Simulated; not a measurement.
AsF2H3Si···NH3

Input

```
crystal:
  periodic: [false, false, false]
  atoms:
    - { symbol: Si, position_ang: [-1.167766, -0.580815, -0.160619] }
    - { symbol: "N", position_ang: [1.52913, 0.250216, 1.181205] }
    - { symbol: F, position_ang: [-2.62899, -1.117612, -0.621656] }
    - { symbol: F, position_ang: [-0.274428, -1.922318, 0.050197] }
    - { symbol: H, position_ang: [-1.400371, 0.094312, 1.135299] }
    - { symbol: H, position_ang: [1.181929, 0.720458, 0.34671] }
    - { symbol: As, position_ang: [-0.390068, 0.630995, -1.976235] }
    - { symbol: H, position_ang: [0.88979, 0.447752, 1.945632] }
    - { symbol: H, position_ang: [1.505483, -0.75252, 1.005173] }
    - { symbol: H, position_ang: [-0.320712, 1.915847, -1.164166] }
    - { symbol: H, position_ang: [1.076103, 0.313585, -1.741539] }
basis:
  gaussian: { orbitals: def2-SVP }
hamiltonian:
  xc: r2scan
relax:
  f_tol: 0.03
  max_steps: 50
output:
  orbitals: {}
```

Launched as:

```sh
dft run input.yaml --threads 4 --pin off --max-ram 5120MiB --backend cpu --events-out ev --progress --plain --runs-dir out
```

The fields are those of the relaxed geometry.

The calculation used an electronic-structure code, RKS r2SCAN/def2-SVP.

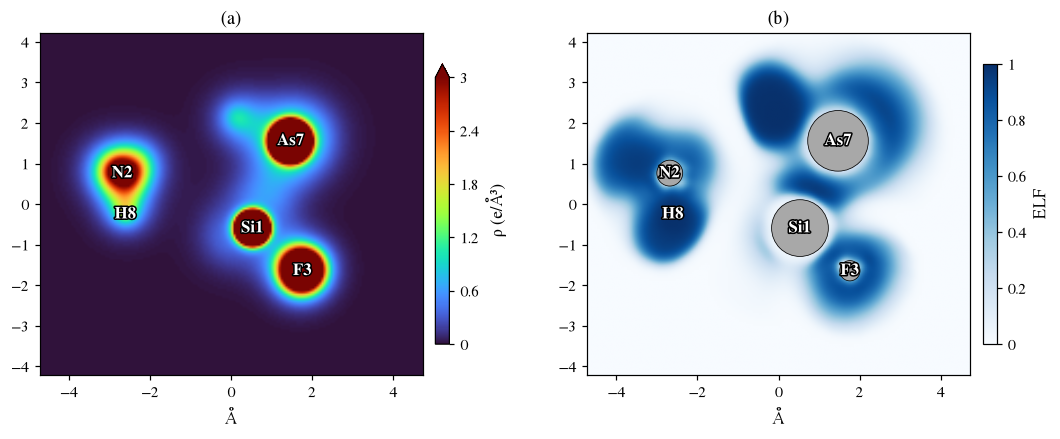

Figure 1. (a) electron density; (b) ELF on the plane of atoms F3, Si1 and As7. Grey discs cover the atomic cores in the ELF map.

**Describe what can be read from this map.**

The section cuts through Si, N, F, As and H sites.
Si1···N2 (3.49 Å): the density falls to about 0.04 e/Å³ on the way; the ELF dips to about 0 between them; a non-bonded, intermolecular contact.
Si–F (1.62 Å): the density is about 1 e/Å³ at the midpoint; the ELF peaks at about 0.85 in the valence shell of F, 0.6 Å from its nucleus, and is about 0.40 at the midpoint.
Si–As (2.35 Å): the density is about 0.68 e/Å³ at the midpoint; the ELF peaks at about 0.95 between the atoms: a shared electron pair.
N–H (1.02 Å): the density is about 2.7 e/Å³ at the midpoint; the ELF climbs to about 1 towards the hydrogen, as it does in any bond to H (an ordinary covalent bond to hydrogen).
The ELF also peaks beside F3, N2 and As7, away from the bonds: lone-pair regions.

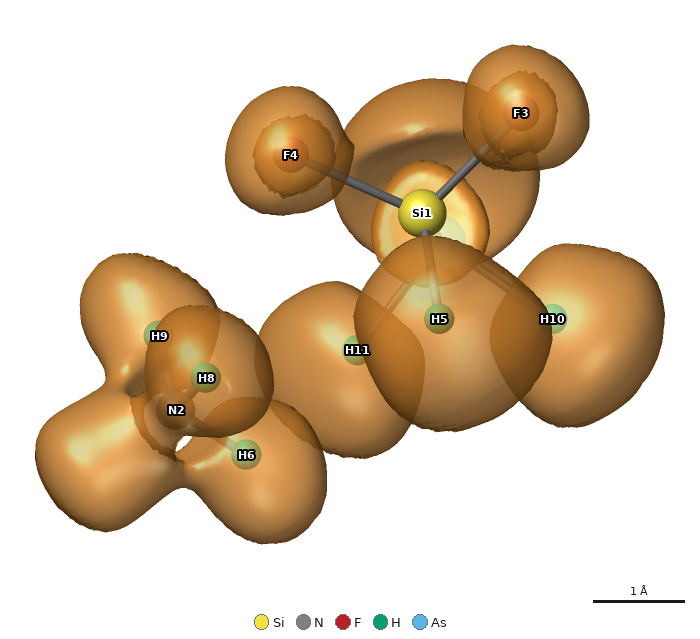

Figure 2. Isosurface of the electron localisation function at 0.8 (orange), seen at an oblique angle. Only the valence region is drawn (cores and ρ < 0.01 e/Å³ removed).

**Describe the localisation domains.**

The ELF exceeds this value in one region between bonded As–Si atoms (shared pairs), three regions around hydrogen nuclei, one lobe on As, pointing away from the bonds (lone pairs), two regions wrapped around F (its lone pairs, merged into a ring or cap) and one joined region spread over several atoms (H, N), in which their bonds and any lone pairs are merged.

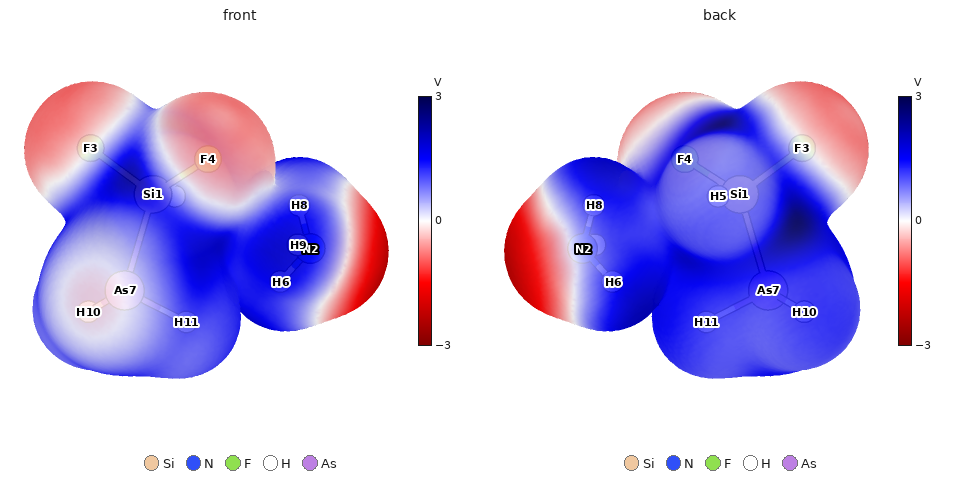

Figure 3. The molecular electrostatic potential painted on the density surface at 0.004 e/bohr³, seen from the front and from behind; the colour scale runs from red (negative) to blue (positive).

**Which sites attract a positive test charge, and which a negative one?**

A positive charge is drawn to the negative regions and a negative charge to the positive ones. The most negative region (about −2.3 V) lies over N2, the most positive (about +2.5 V) over Si1. N2 is a likely acceptor of a hydrogen bond.

Time and hardware: the r2SCAN/def2-SVP relaxation behind this (11 atoms in its input) took 1.9 min on 4 threads of Arm Neoverse N1, with a peak memory of 0.21 GiB. The host was shared with other jobs. The program was a development build.
